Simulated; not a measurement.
CH₅AlF₂: molecular dynamics (part 1 of 5)

System: CH₅AlF₂.
Method: RHF/def2-SVP.

It belongs to a series of runs on one base structure; here: dynamics from the highest image of the converged band.

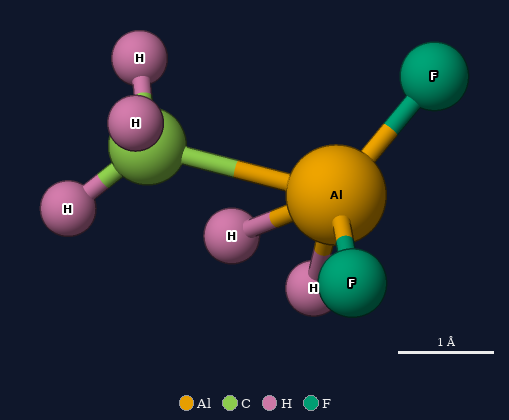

*The starting structure (ball-and-stick view, seen at a tilt). Sticks mark near contacts.*

**The input**
```yaml
crystal:
  periodic: [false, false, false]
  atoms:
    - { symbol: Al, position_ang: [-0.08017, -0.357117, 0.135004] }
    - { symbol: C, position_ang: [-0.034434, -0.052354, 2.200481] }
    - { symbol: H, position_ang: [-1.028502, 0.121909, 2.614426] }
    - { symbol: H, position_ang: [0.586486, -0.554941, 2.944292] }
    - { symbol: H, position_ang: [0.451182, 0.91967, 2.028322] }
    - { symbol: F, position_ang: [1.33906, 0.032889, -0.600712] }
    - { symbol: F, position_ang: [-1.510987, 0.106122, -0.531261] }
    - { symbol: H, position_ang: [-0.091221, -2.015796, 0.624484] }
    - { symbol: H, position_ang: [-0.059614, -1.344082, 1.440663] }
basis:
  gaussian: { orbitals: def2-SVP }
hamiltonian:
  xc: hf
md:
  timestep: 0.5
  n_steps: 200
  ensemble: nve
  temperature: 100.0
  initial_velocities: maxwell_boltzmann
  seed: 7369
```

Run on 1 thread of Intel Xeon (Sapphire Rapids), 32 GiB of memory available, shared host.

Launch command:
```bash
dft run input.yaml --threads 1 --pin off --max-ram 2048MiB --backend cpu --events-out ev --progress --plain --runs-dir out
```

**Log**
```
Engine: dft, x86_64-unknown-linux-gnu
Functional definition: HF
  exchange = exact_x
  correlation = 0
878 factors; integrals over basis functions are off by at most 4.8e-4 eV
mean field evaluation 1: about -13095.0234 eV, gradient 4.2e1 eV
mean field evaluation 2: about -13095.0612 eV, gradient 4.2e1 eV
mean field evaluation 4: about -13098.5981 eV, gradient 2.6e0 eV
mean field evaluation 8: about -13098.6340 eV, gradient 4.6e-2 eV
mean field -13098.63399447 eV, -481.3659207239 hartree, gradient 3.3e-5 eV, S^2 0.000000; 0 other end points of the search recorded, 0 dependent functions left out
the calculation of the forces begins
reference -13098.63399447 eV, -481.3659207239 hartree; 21, 21 occupied and 64, 64 virtual orbitals, 878 factors
md step     0: t =     0.00 fs  T =   100.0 K  F+E_penalty+E_count = -13098.63399447 eV  E_kin = 0.090482 eV  conserved = -13098.54351248 eV  (33 SCF iters)
these checks for a lower state are left out or cut short: starts, cluster_reference, orbital_swaps, neighbouring_geometries, increment
878 factors; integrals over basis functions are off by at most 4.8e-4 eV
mean field evaluation 16: about -13098.6307 eV, gradient 3.0e-4 eV
mean field -13098.63069855 eV, -481.3657996009 hartree, gradient 6.0e-5 eV, S^2 0.000000; 0 other end points of the search recorded, 0 dependent functions left out
the calculation of the forces begins
reference -13098.63069855 eV, -481.3657996009 hartree; 21, 21 occupied and 64, 64 virtual orbitals, 878 factors
md step     1: t =     0.50 fs  T =    96.4 K  F+E_penalty+E_count = -13098.63069855 eV  E_kin = 0.087266 eV  conserved = -13098.54343214 eV  (33 SCF iters)
[... from here on the SCF iterations and repeated set-up lines of each step are left out, up to the last step ...]
md step     2: t =     1.00 fs  T =    86.9 K  F+E_penalty+E_count = -13098.62192509 eV  E_kin = 0.078661 eV  conserved = -13098.54326437 eV  (33 SCF iters)
md step     3: t =     1.50 fs  T =    74.2 K  F+E_penalty+E_count = -13098.61024654 eV  E_kin = 0.067180 eV  conserved = -13098.54306691 eV  (33 SCF iters)
md step     4: t =     2.00 fs  T =    61.7 K  F+E_penalty+E_count = -13098.59874162 eV  E_kin = 0.055847 eV  conserved = -13098.54289488 eV  (33 SCF iters)
md step     5: t =     2.50 fs  T =    52.3 K  F+E_penalty+E_count = -13098.59011689 eV  E_kin = 0.047328 eV  conserved = -13098.54278914 eV  (24 SCF iters)
md step     6: t =     3.00 fs  T =    47.8 K  F+E_penalty+E_count = -13098.58604391 eV  E_kin = 0.043272 eV  conserved = -13098.54277157 eV  (26 SCF iters)
md step     7: t =     3.50 fs  T =    48.6 K  F+E_penalty+E_count = -13098.58680192 eV  E_kin = 0.043958 eV  conserved = -13098.54284353 eV  (25 SCF iters)
md step     8: t =     4.00 fs  T =    53.4 K  F+E_penalty+E_count = -13098.59125902 eV  E_kin = 0.048274 eV  conserved = -13098.54298521 eV  (26 SCF iters)
md step     9: t =     4.50 fs  T =    59.7 K  F+E_penalty+E_count = -13098.59720033 eV  E_kin = 0.054044 eV  conserved = -13098.54315645 eV  (33 SCF iters)
md step    10: t =     5.00 fs  T =    64.9 K  F+E_penalty+E_count = -13098.60198060 eV  E_kin = 0.058679 eV  conserved = -13098.54330160 eV  (33 SCF iters)
md step    11: t =     5.50 fs  T =    66.4 K  F+E_penalty+E_count = -13098.60340763 eV  E_kin = 0.060045 eV  conserved = -13098.54336278 eV  (33 SCF iters)
md step    12: t =     6.00 fs  T =    63.4 K  F+E_penalty+E_count = -13098.60063729 eV  E_kin = 0.057335 eV  conserved = -13098.54330202 eV  (32 SCF iters)
md step    13: t =     6.50 fs  T =    57.0 K  F+E_penalty+E_count = -13098.59472921 eV  E_kin = 0.051602 eV  conserved = -13098.54312672 eV  (32 SCF iters)
md step    14: t =     7.00 fs  T =    50.4 K  F+E_penalty+E_count = -13098.58848934 eV  E_kin = 0.045589 eV  conserved = -13098.54290065 eV  (33 SCF iters)
md step    15: t =     7.50 fs  T =    47.2 K  F+E_penalty+E_count = -13098.58546099 eV  E_kin = 0.042738 eV  conserved = -13098.54272285 eV  (32 SCF iters)
md step    16: t =     8.00 fs  T =    50.5 K  F+E_penalty+E_count = -13098.58840780 eV  E_kin = 0.045732 eV  conserved = -13098.54267588 eV  (33 SCF iters)
md step    17: t =     8.50 fs  T =    61.1 K  F+E_penalty+E_count = -13098.59806692 eV  E_kin = 0.055292 eV  conserved = -13098.54277534 eV  (32 SCF iters)
md step    18: t =     9.00 fs  T =    77.3 K  F+E_penalty+E_count = -13098.61291596 eV  E_kin = 0.069956 eV  conserved = -13098.54295971 eV  (32 SCF iters)
md step    19: t =     9.50 fs  T =    96.1 K  F+E_penalty+E_count = -13098.63010301 eV  E_kin = 0.086975 eV  conserved = -13098.54312833 eV  (32 SCF iters)
md step    20: t =    10.00 fs  T =   114.7 K  F+E_penalty+E_count = -13098.64698371 eV  E_kin = 0.103787 eV  conserved = -13098.54319697 eV  (33 SCF iters)
md step    21: t =    10.50 fs  T =   131.9 K  F+E_penalty+E_count = -13098.66244170 eV  E_kin = 0.119309 eV  conserved = -13098.54313312 eV  (35 SCF iters)
md step    22: t =    11.00 fs  T =   148.6 K  F+E_penalty+E_count = -13098.67744430 eV  E_kin = 0.134485 eV  conserved = -13098.54295922 eV  (33 SCF iters)
md step    23: t =    11.50 fs  T =   168.0 K  F+E_penalty+E_count = -13098.69475409 eV  E_kin = 0.152017 eV  conserved = -13098.54273734 eV  (31 SCF iters)
md step    24: t =    12.00 fs  T =   193.9 K  F+E_penalty+E_count = -13098.71802154 eV  E_kin = 0.175472 eV  conserved = -13098.54254975 eV  (31 SCF iters)
md step    25: t =    12.50 fs  T =   230.0 K  F+E_penalty+E_count = -13098.75055720 eV  E_kin = 0.208073 eV  conserved = -13098.54248372 eV  (31 SCF iters)
md step    26: t =    13.00 fs  T =   277.9 K  F+E_penalty+E_count = -13098.79405350 eV  E_kin = 0.251444 eV  conserved = -13098.54260964 eV  (31 SCF iters)
md step    27: t =    13.50 fs  T =   336.7 K  F+E_penalty+E_count = -13098.84761730 eV  E_kin = 0.304679 eV  conserved = -13098.54293808 eV  (31 SCF iters)
md step    28: t =    14.00 fs  T =   402.7 K  F+E_penalty+E_count = -13098.90776552 eV  E_kin = 0.364414 eV  conserved = -13098.54335200 eV  (31 SCF iters)
md step    29: t =    14.50 fs  T =   471.6 K  F+E_penalty+E_count = -13098.97029313 eV  E_kin = 0.426717 eV  conserved = -13098.54357615 eV  (31 SCF iters)
md step    30: t =    15.00 fs  T =   542.5 K  F+E_penalty+E_count = -13099.03420250 eV  E_kin = 0.490871 eV  conserved = -13098.54333175 eV  (31 SCF iters)
md step    31: t =    15.50 fs  T =   621.6 K  F+E_penalty+E_count = -13099.10515186 eV  E_kin = 0.562424 eV  conserved = -13098.54272798 eV  (31 SCF iters)
md step    32: t =    16.00 fs  T =   719.1 K  F+E_penalty+E_count = -13099.19305162 eV  E_kin = 0.650626 eV  conserved = -13098.54242546 eV  (31 SCF iters)
md step    33: t =    16.50 fs  T =   839.3 K  F+E_penalty+E_count = -13099.30235917 eV  E_kin = 0.759384 eV  conserved = -13098.54297540 eV  (32 SCF iters)
md step    34: t =    17.00 fs  T =   973.2 K  F+E_penalty+E_count = -13099.42459416 eV  E_kin = 0.880558 eV  conserved = -13098.54403606 eV  (31 SCF iters)
md step    35: t =    17.50 fs  T =  1103.7 K  F+E_penalty+E_count = -13099.54338090 eV  E_kin = 0.998613 eV  conserved = -13098.54476752 eV  (32 SCF iters)
md step    36: t =    18.00 fs  T =  1217.8 K  F+E_penalty+E_count = -13099.64668048 eV  E_kin = 1.101905 eV  conserved = -13098.54477510 eV  (31 SCF iters)
md step    37: t =    18.50 fs  T =  1313.9 K  F+E_penalty+E_count = -13099.73316829 eV  E_kin = 1.188883 eV  conserved = -13098.54428491 eV  (32 SCF iters)
md step    38: t =    19.00 fs  T =  1398.9 K  F+E_penalty+E_count = -13099.80947929 eV  E_kin = 1.265755 eV  conserved = -13098.54372422 eV  (31 SCF iters)
md step    39: t =    19.50 fs  T =  1481.5 K  F+E_penalty+E_count = -13099.88387282 eV  E_kin = 1.340469 eV  conserved = -13098.54340400 eV  (31 SCF iters)
md step    40: t =    20.00 fs  T =  1566.9 K  F+E_penalty+E_count = -13099.96121955 eV  E_kin = 1.417752 eV  conserved = -13098.54346719 eV  (32 SCF iters)
md step    41: t =    20.50 fs  T =  1654.0 K  F+E_penalty+E_count = -13100.04051577 eV  E_kin = 1.496580 eV  conserved = -13098.54393564 eV  (31 SCF iters)
md step    42: t =    21.00 fs  T =  1734.9 K  F+E_penalty+E_count = -13100.11450471 eV  E_kin = 1.569800 eV  conserved = -13098.54470482 eV  (31 SCF iters)
md step    43: t =    21.50 fs  T =  1797.2 K  F+E_penalty+E_count = -13100.17156752 eV  E_kin = 1.626112 eV  conserved = -13098.54545561 eV  (31 SCF iters)
md step    44: t =    22.00 fs  T =  1829.6 K  F+E_penalty+E_count = -13100.20104507 eV  E_kin = 1.655433 eV  conserved = -13098.54561216 eV  (33 SCF iters)
md step    45: t =    22.50 fs  T =  1831.7 K  F+E_penalty+E_count = -13100.20201240 eV  E_kin = 1.657338 eV  conserved = -13098.54467474 eV  (31 SCF iters)
md step    46: t =    23.00 fs  T =  1820.0 K  F+E_penalty+E_count = -13100.18984470 eV  E_kin = 1.646817 eV  conserved = -13098.54302755 eV  (31 SCF iters)
md step    47: t =    23.50 fs  T =  1820.4 K  F+E_penalty+E_count = -13100.18930534 eV  E_kin = 1.647169 eV  conserved = -13098.54213637 eV  (31 SCF iters)
md step    48: t =    24.00 fs  T =  1846.1 K  F+E_penalty+E_count = -13100.21330513 eV  E_kin = 1.670388 eV  conserved = -13098.54291663 eV  (32 SCF iters)
md step    49: t =    24.50 fs  T =  1885.3 K  F+E_penalty+E_count = -13100.25029570 eV  E_kin = 1.705876 eV  conserved = -13098.54441974 eV  (31 SCF iters)
md step    50: t =    25.00 fs  T =  1914.4 K  F+E_penalty+E_count = -13100.27742191 eV  E_kin = 1.732212 eV  conserved = -13098.54521007 eV  (32 SCF iters)
md step    51: t =    25.50 fs  T =  1919.2 K  F+E_penalty+E_count = -13100.28143905 eV  E_kin = 1.736498 eV  conserved = -13098.54494121 eV  (31 SCF iters)
md step    52: t =    26.00 fs  T =  1902.0 K  F+E_penalty+E_count = -13100.26508501 eV  E_kin = 1.720973 eV  conserved = -13098.54411178 eV  (31 SCF iters)
md step    53: t =    26.50 fs  T =  1875.7 K  F+E_penalty+E_count = -13100.24043993 eV  E_kin = 1.697164 eV  conserved = -13098.54327637 eV  (31 SCF iters)
md step    54: t =    27.00 fs  T =  1854.1 K  F+E_penalty+E_count = -13100.22034048 eV  E_kin = 1.677592 eV  conserved = -13098.54274868 eV  (32 SCF iters)
md step    55: t =    27.50 fs  T =  1846.1 K  F+E_penalty+E_count = -13100.21301433 eV  E_kin = 1.670352 eV  conserved = -13098.54266197 eV  (33 SCF iters)
md step    56: t =    28.00 fs  T =  1853.0 K  F+E_penalty+E_count = -13100.21966573 eV  E_kin = 1.676617 eV  conserved = -13098.54304866 eV  (32 SCF iters)
md step    57: t =    28.50 fs  T =  1868.0 K  F+E_penalty+E_count = -13100.23404451 eV  E_kin = 1.690247 eV  conserved = -13098.54379746 eV  (33 SCF iters)
md step    58: t =    29.00 fs  T =  1878.9 K  F+E_penalty+E_count = -13100.24460935 eV  E_kin = 1.700085 eV  conserved = -13098.54452469 eV  (33 SCF iters)
md step    59: t =    29.50 fs  T =  1874.7 K  F+E_penalty+E_count = -13100.24085497 eV  E_kin = 1.696261 eV  conserved = -13098.54459428 eV  (35 SCF iters)
md step    60: t =    30.00 fs  T =  1855.7 K  F+E_penalty+E_count = -13100.22272739 eV  E_kin = 1.679073 eV  conserved = -13098.54365395 eV  (35 SCF iters)
md step    61: t =    30.50 fs  T =  1837.2 K  F+E_penalty+E_count = -13100.20480923 eV  E_kin = 1.662377 eV  conserved = -13098.54243262 eV  (36 SCF iters)
md step    62: t =    31.00 fs  T =  1837.3 K  F+E_penalty+E_count = -13100.20481301 eV  E_kin = 1.662458 eV  conserved = -13098.54235482 eV  (36 SCF iters)
md step    63: t =    31.50 fs  T =  1856.7 K  F+E_penalty+E_count = -13100.22363911 eV  E_kin = 1.680017 eV  conserved = -13098.54362176 eV  (36 SCF iters)
md step    64: t =    32.00 fs  T =  1876.5 K  F+E_penalty+E_count = -13100.24273410 eV  E_kin = 1.697874 eV  conserved = -13098.54485999 eV  (35 SCF iters)
md step    65: t =    32.50 fs  T =  1876.9 K  F+E_penalty+E_count = -13100.24325054 eV  E_kin = 1.698252 eV  conserved = -13098.54499858 eV  (34 SCF iters)
md step    66: t =    33.00 fs  T =  1854.5 K  F+E_penalty+E_count = -13100.22213912 eV  E_kin = 1.677960 eV  conserved = -13098.54417901 eV  (36 SCF iters)
md step    67: t =    33.50 fs  T =  1821.5 K  F+E_penalty+E_count = -13100.19121056 eV  E_kin = 1.648122 eV  conserved = -13098.54308807 eV  (36 SCF iters)
md step    68: t =    34.00 fs  T =  1795.8 K  F+E_penalty+E_count = -13100.16715733 eV  E_kin = 1.624876 eV  conserved = -13098.54228149 eV  (36 SCF iters)
md step    69: t =    34.50 fs  T =  1791.1 K  F+E_penalty+E_count = -13100.16266403 eV  E_kin = 1.620632 eV  conserved = -13098.54203238 eV  (36 SCF iters)
md step    70: t =    35.00 fs  T =  1811.7 K  F+E_penalty+E_count = -13100.18169622 eV  E_kin = 1.639289 eV  conserved = -13098.54240726 eV  (36 SCF iters)
md step    71: t =    35.50 fs  T =  1851.2 K  F+E_penalty+E_count = -13100.21829684 eV  E_kin = 1.674989 eV  conserved = -13098.54330739 eV  (35 SCF iters)
md step    72: t =    36.00 fs  T =  1894.3 K  F+E_penalty+E_count = -13100.25837588 eV  E_kin = 1.713967 eV  conserved = -13098.54440843 eV  (34 SCF iters)
md step    73: t =    36.50 fs  T =  1923.2 K  F+E_penalty+E_count = -13100.28524271 eV  E_kin = 1.740149 eV  conserved = -13098.54509322 eV  (32 SCF iters)
md step    74: t =    37.00 fs  T =  1928.1 K  F+E_penalty+E_count = -13100.28930886 eV  E_kin = 1.744618 eV  conserved = -13098.54469096 eV  (31 SCF iters)
md step    75: t =    37.50 fs  T =  1916.9 K  F+E_penalty+E_count = -13100.27765056 eV  E_kin = 1.734413 eV  conserved = -13098.54323793 eV  (32 SCF iters)
md step    76: t =    38.00 fs  T =  1912.2 K  F+E_penalty+E_count = -13100.27221562 eV  E_kin = 1.730192 eV  conserved = -13098.54202385 eV  (33 SCF iters)
md step    77: t =    38.50 fs  T =  1932.4 K  F+E_penalty+E_count = -13100.29077794 eV  E_kin = 1.748440 eV  conserved = -13098.54233787 eV  (32 SCF iters)
md step    78: t =    39.00 fs  T =  1973.1 K  F+E_penalty+E_count = -13100.32900387 eV  E_kin = 1.785307 eV  conserved = -13098.54369729 eV  (32 SCF iters)
md step    79: t =    39.50 fs  T =  2014.0 K  F+E_penalty+E_count = -13100.36692807 eV  E_kin = 1.822280 eV  conserved = -13098.54464783 eV  (30 SCF iters)
md step    80: t =    40.00 fs  T =  2039.0 K  F+E_penalty+E_count = -13100.38956417 eV  E_kin = 1.844958 eV  conserved = -13098.54460666 eV  (31 SCF iters)
md step    81: t =    40.50 fs  T =  2047.4 K  F+E_penalty+E_count = -13100.39646569 eV  E_kin = 1.852494 eV  conserved = -13098.54397175 eV  (31 SCF iters)
md step    82: t =    41.00 fs  T =  2048.4 K  F+E_penalty+E_count = -13100.39678652 eV  E_kin = 1.853477 eV  conserved = -13098.54330927 eV  (34 SCF iters)
md step    83: t =    41.50 fs  T =  2053.2 K  F+E_penalty+E_count = -13100.40072452 eV  E_kin = 1.857776 eV  conserved = -13098.54294842 eV  (35 SCF iters)
md step    84: t =    42.00 fs  T =  2067.8 K  F+E_penalty+E_count = -13100.41398351 eV  E_kin = 1.870976 eV  conserved = -13098.54300750 eV  (35 SCF iters)
md step    85: t =    42.50 fs  T =  2091.1 K  F+E_penalty+E_count = -13100.43557898 eV  E_kin = 1.892092 eV  conserved = -13098.54348712 eV  (35 SCF iters)
md step    86: t =    43.00 fs  T =  2114.9 K  F+E_penalty+E_count = -13100.45786418 eV  E_kin = 1.913608 eV  conserved = -13098.54425630 eV  (34 SCF iters)
md step    87: t =    43.50 fs  T =  2126.4 K  F+E_penalty+E_count = -13100.46896739 eV  E_kin = 1.924021 eV  conserved = -13098.54494685 eV  (34 SCF iters)
md step    88: t =    44.00 fs  T =  2115.3 K  F+E_penalty+E_count = -13100.45892727 eV  E_kin = 1.913979 eV  conserved = -13098.54494839 eV  (34 SCF iters)
md step    89: t =    44.50 fs  T =  2083.3 K  F+E_penalty+E_count = -13100.42886757 eV  E_kin = 1.885005 eV  conserved = -13098.54386252 eV  (35 SCF iters)
md step    90: t =    45.00 fs  T =  2048.5 K  F+E_penalty+E_count = -13100.39587706 eV  E_kin = 1.853533 eV  conserved = -13098.54234417 eV  (36 SCF iters)
md step    91: t =    45.50 fs  T =  2034.0 K  F+E_penalty+E_count = -13100.38235878 eV  E_kin = 1.840417 eV  conserved = -13098.54194200 eV  (35 SCF iters)
md step    92: t =    46.00 fs  T =  2045.6 K  F+E_penalty+E_count = -13100.39403275 eV  E_kin = 1.850858 eV  conserved = -13098.54317514 eV  (34 SCF iters)
md step    93: t =    46.50 fs  T =  2064.6 K  F+E_penalty+E_count = -13100.41287254 eV  E_kin = 1.868135 eV  conserved = -13098.54473778 eV  (34 SCF iters)
md step    94: t =    47.00 fs  T =  2066.7 K  F+E_penalty+E_count = -13100.41526002 eV  E_kin = 1.869954 eV  conserved = -13098.54530645 eV  (34 SCF iters)
md step    95: t =    47.50 fs  T =  2041.1 K  F+E_penalty+E_count = -13100.39158836 eV  E_kin = 1.846802 eV  conserved = -13098.54478588 eV  (34 SCF iters)
md step    96: t =    48.00 fs  T =  1995.1 K  F+E_penalty+E_count = -13100.34895317 eV  E_kin = 1.805172 eV  conserved = -13098.54378079 eV  (34 SCF iters)
md step    97: t =    48.50 fs  T =  1944.9 K  F+E_penalty+E_count = -13100.30262175 eV  E_kin = 1.759757 eV  conserved = -13098.54286441 eV  (36 SCF iters)
md step    98: t =    49.00 fs  T =  1906.0 K  F+E_penalty+E_count = -13100.26695583 eV  E_kin = 1.724580 eV  conserved = -13098.54237540 eV  (36 SCF iters)
md step    99: t =    49.50 fs  T =  1886.8 K  F+E_penalty+E_count = -13100.24966731 eV  E_kin = 1.707195 eV  conserved = -13098.54247215 eV  (35 SCF iters)
md step   100: t =    50.00 fs  T =  1885.5 K  F+E_penalty+E_count = -13100.24914992 eV  E_kin = 1.705999 eV  conserved = -13098.54315115 eV  (36 SCF iters)
md step   101: t =    50.50 fs  T =  1890.5 K  F+E_penalty+E_count = -13100.25474778 eV  E_kin = 1.710585 eV  conserved = -13098.54416310 eV  (36 SCF iters)
md step   102: t =    51.00 fs  T =  1885.7 K  F+E_penalty+E_count = -13100.25110040 eV  E_kin = 1.706174 eV  conserved = -13098.54492619 eV  (34 SCF iters)
md step   103: t =    51.50 fs  T =  1859.6 K  F+E_penalty+E_count = -13100.22736061 eV  E_kin = 1.682637 eV  conserved = -13098.54472392 eV  (34 SCF iters)
md step   104: t =    52.00 fs  T =  1817.0 K  F+E_penalty+E_count = -13100.18749991 eV  E_kin = 1.644041 eV  conserved = -13098.54345852 eV  (36 SCF iters)
md step   105: t =    52.50 fs  T =  1777.4 K  F+E_penalty+E_count = -13100.15055435 eV  E_kin = 1.608257 eV  conserved = -13098.54229703 eV  (36 SCF iters)
md step   106: t =    53.00 fs  T =  1758.0 K  F+E_penalty+E_count = -13100.13328696 eV  E_kin = 1.590703 eV  conserved = -13098.54258379 eV  (35 SCF iters)
md step   107: t =    53.50 fs  T =  1754.6 K  F+E_penalty+E_count = -13100.13157110 eV  E_kin = 1.587629 eV  conserved = -13098.54394173 eV  (36 SCF iters)
md step   108: t =    54.00 fs  T =  1746.9 K  F+E_penalty+E_count = -13100.12552838 eV  E_kin = 1.580674 eV  conserved = -13098.54485409 eV  (35 SCF iters)
md step   109: t =    54.50 fs  T =  1720.0 K  F+E_penalty+E_count = -13100.10092616 eV  E_kin = 1.556295 eV  conserved = -13098.54463102 eV  (35 SCF iters)
md step   110: t =    55.00 fs  T =  1676.0 K  F+E_penalty+E_count = -13100.06017721 eV  E_kin = 1.516482 eV  conserved = -13098.54369488 eV  (35 SCF iters)
md step   111: t =    55.50 fs  T =  1629.4 K  F+E_penalty+E_count = -13100.01708056 eV  E_kin = 1.474346 eV  conserved = -13098.54273498 eV  (36 SCF iters)
md step   112: t =    56.00 fs  T =  1596.2 K  F+E_penalty+E_count = -13099.98646318 eV  E_kin = 1.444267 eV  conserved = -13098.54219632 eV  (35 SCF iters)
md step   113: t =    56.50 fs  T =  1585.5 K  F+E_penalty+E_count = -13099.97686342 eV  E_kin = 1.434617 eV  conserved = -13098.54224659 eV  (35 SCF iters)
md step   114: t =    57.00 fs  T =  1596.6 K  F+E_penalty+E_count = -13099.98752723 eV  E_kin = 1.444662 eV  conserved = -13098.54286551 eV  (33 SCF iters)
```

The run behind this (9 atoms in its input) took 3.4 min of wall time on one thread of Intel Xeon Platinum 8488C (Sapphire Rapids). The machine was shared, so the time is rough. The program was a development build.
